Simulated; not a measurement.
This input was run:

```
crystal:
  lattice:
    - [4.3850323288, 0.0, 0.0]
    - [0.0, 4.3850323288, 0.0]
    - [0.0, 0.0, 25.5775484932]
  atoms:
    - { symbol: Eu, position: [0.5, 0.5, 0.332322701], spin: 7.82 }
    - { symbol: Eu, position: [0.0, 0.0, 0.4180430414], spin: 7.79 }
    - { symbol: Eu, position: [0.5, 0.5, 0.4982521751], spin: 7.77 }
    - { symbol: Eu, position: [0.0, 0.0, 0.5897618697], spin: 7.82 }
    - { symbol: F, position: [0.0, 0.5, 0.6472776259], spin: 1.0 }
basis:
  ecutwfc: 420
kpoints:
  mp_grid: { grid: [7, 7, 1] }
hamiltonian:
  xc: pbe
scf:
  occupations: { method: gaussian, width: 0.1 }
  lower_state_search: "off"
output:
  forces: true
  eigenvalues: true
  populations: true
  write_density: true
  write_potential: true
  elf: true
  volumetric_format: npy
magnetization:
  spin_polarized: true
efield:
  axis: 3
  dipole_correction: true
  ramp_width: 0.04
```

Run as:
```bash
dft run input.yaml --threads 4 --pin off --max-ram 10240MiB --backend cpu --events-out ev --progress --plain --runs-dir out
```

What does the potential across the slab give for the work function?

The work function is 5.29 eV at the right face and 2.62 eV at the left. The vacuum level is 2.67 eV higher at the right than at the left, so the slab carries a dipole along its normal; the ramp in the vacuum, at or near the edge of the plot, is the dipole correction that keeps each side flat. The outermost atoms are 8.1 Å apart, which leaves 17.5 Å of vacuum in a cell 25.6 Å high.

The run may have settled in a state above the lowest, so this need not be the ground state. The atoms aren't at rest in this cell (largest force 2.1 eV/Å), so the relaxed material can differ. Spin-orbit coupling is left out, which matters for Eu.

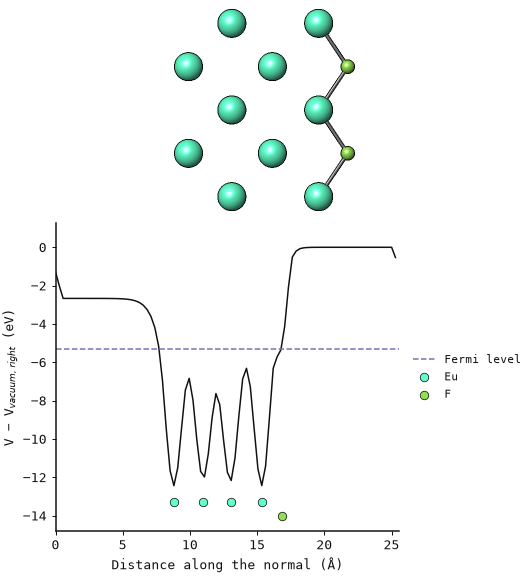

Plane-averaged electrostatic potential energy of an electron across the slab; circles at the bottom mark the heights of the atoms. The structure is drawn too.

The PBE single point behind this (5 atoms in its input) took 91 s on 4 threads of Arm Neoverse V2, with a peak memory of 1.5 GiB. The host was shared with other jobs. The program was a development build.
